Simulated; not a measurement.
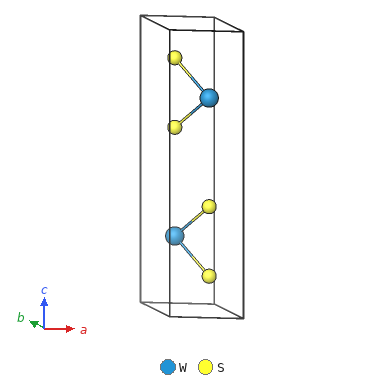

System: WS₂, space group P6_3/mmc (No. 194) (cell built by us, not taken from a database). The picture shows the cell.

Structure:
```
CELL_PARAMETERS angstrom
3.23335 0.00000 0.00000
-1.61667 2.80016 0.00000
0.00000 0.00000 12.74089
ATOMIC_POSITIONS crystal
W 0.33333 0.66667 0.25000
W 0.66667 0.33333 0.75000
S 0.66667 0.33333 0.37117
S 0.66667 0.33333 0.12883
S 0.33333 0.66667 0.87117
S 0.33333 0.66667 0.62883
```

Calculation: Born effective charges by linear response at the zone centre, in units of the proton charge, Cartesian axes of the given cell; DFT, r2SCAN, plane waves, PAW. Level: r2SCAN, no spin polarisation.

```json
{"setting": "periodic directions", "value": "3"}
{"setting": "potentials", "value": "PAW"}
{"setting": "wave cutoff", "value": "500 eV"}
{"setting": "k mesh", "value": "9×9×2"}
```

What does the calculation give for the mean Born effective charge of each atom? The cases: W 1; W 2; S 1; S 2; S 3; S 4.

W 1 and W 2 share the largest size, 0.34 e, and the charges add up to 0.00 e. The diagonal components of each atom differ by at most 0.07 e. The Born charge xx, in e, is −0.359 for W 1, −0.359 for W 2, 0.180 for S 1, 0.180 for S 2, 0.180 for S 3 and 0.180 for S 4. The Born charge zz, in e, is −0.289 for W 1, −0.289 for W 2, 0.144 for S 1, 0.144 for S 2, 0.144 for S 3 and 0.144 for S 4.

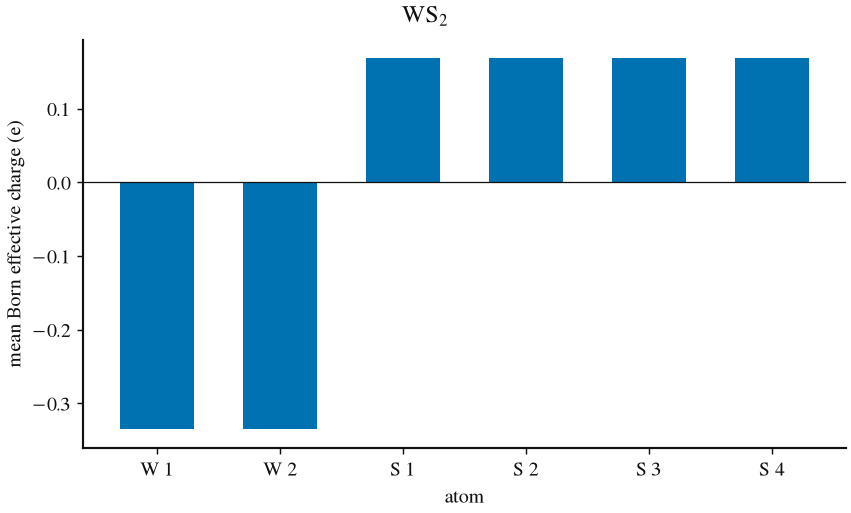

Caveats: empty bands loosely converged; reference bands not vouched for.

Cost: the run behind this (6 atoms in its input) took 58 s of wall time on one NVIDIA H100 GPU, with 2 threads of AMD EPYC 7R13 (Zen 3). The host was shared, so the time is rough. The program was a development build.
